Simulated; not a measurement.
**Run report: Cs⁴⁺, atomic calculation**

- system: the caesium ion Cs⁴⁺ in the configuration [Kr] 4d10 5s1.75 5p3 6p0.25 (5p1/2: 2, 5p3/2: 1, 6p1/2: 0.25).
- method: Dirac Kohn-Sham, PBE, spin-unpolarised, spherical densities, finite nucleus (the in-house radial solver)

**Input file**
```
Z 55
configuration [Kr] 4d10 5s1.75 5p3 6p0.25
relativity Dirac
functional pbe,pbe
spin unpolarised
j_filling energy
nucleus finite rms 4.8041 fm
c 137.035999084
```

Energies in input and log are in hartree, lengths in bohr (the nuclear radius in fm).

The run was one of a batch that the task file lists, launched with:
```bash
python <driver script> task.json out
```

**Output**
```
1s1/2   1   2.0000       -1316.16568828
2s1/2   1   2.0000        -207.79667766
2p1/2   1   2.0000        -195.59560011
2p3/2   1   4.0000        -182.64931188
3s1/2   1   2.0000         -44.52335163
3p1/2   1   2.0000         -39.42531587
3p3/2   1   4.0000         -36.94384461
3d3/2   1   4.0000         -27.98507180
3d5/2   1   6.0000         -27.45821589
4s1/2   1   2.0000          -9.73636454
4p1/2   1   2.0000          -7.90499035
4p3/2   1   4.0000          -7.39732724
4d3/2   1   4.0000          -4.41494375
4d5/2   1   6.0000          -4.33008368
5s1/2   1   1.7500          -2.46546175
5p1/2   1   2.0000          -1.96367706
5p3/2   1   1.0000          -1.88287930
6p1/2   1   0.2500          -0.84873872
6p3/2   1   0.0000          -0.82690505
Etot -7785.727766269046
Ekin 8290.98919024227
Encl -18848.735738873223
Eh 2963.2420995193447
Exc -191.2233171574366
err 3.7413993870505646e-09
it 14
```

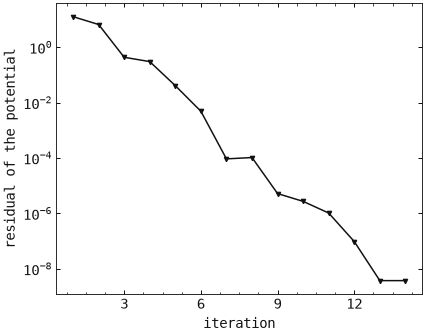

Convergence: residual of the potential against the iteration. The residual falls almost steadily, with no more than small rises or pauses. It goes from 13 to 3.7×10⁻⁹ in 14 steps.

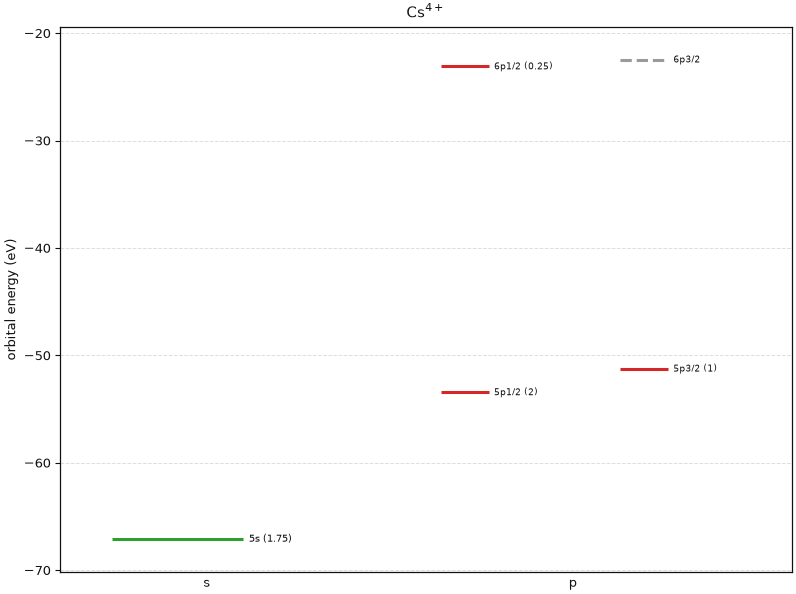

The outer levels are drawn (occupations in brackets, the lower j at the left of each column, empty levels dashed). The highest occupied level is 6p1/2 at −23.1 eV. From the top down the occupied levels run 6p1/2 (−23.1 eV), 5p3/2 (−51.2 eV), 5p1/2 (−53.4 eV), 5s (−67.1 eV). The lowest empty level drawn is 6p3/2 at −22.5 eV. Spin-orbit splittings: 6p 0.594 eV, 5p 2.20 eV.

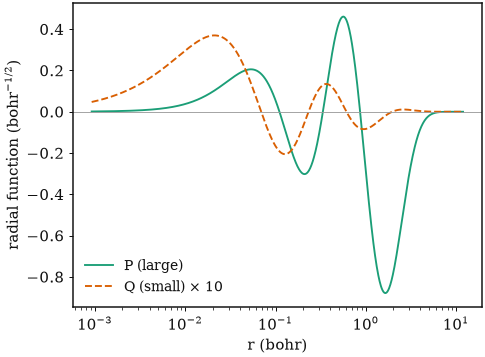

The large and small radial components of one occupied spinor. It is 5p1/2. The spinor has κ = 1: the large component has l = 1 and 3 radial nodes (r = 0.110, 0.333 and 0.860 bohr), the small one has l = 0. The small component carries 0.015 % of the norm; ⟨r⟩ = 1.80 bohr and the eigenvalue is −53.4 eV. The nodes of P give n − l − 1 and its extent picks the shell; Q has as many nodes as P for κ < 0 and one more for κ > 0.

**Results in brief**

```
                       quantity                      value
                        outcome                  converged
                   total energy         −7785.7278 hartree
                 kinetic energy          8290.9892 hartree
        electron–nucleus energy        −18848.7357 hartree
                 Hartree energy          2963.2421 hartree
    exchange–correlation energy        −191.223317 hartree
radius at density 0.001 e/bohr³                  3.66 bohr
                 SCF iterations                         14
                       hardware  1 CPU thread, shared host
```

Run time: the run behind this took 0.12 s (wall time) on one thread (processor not recorded).
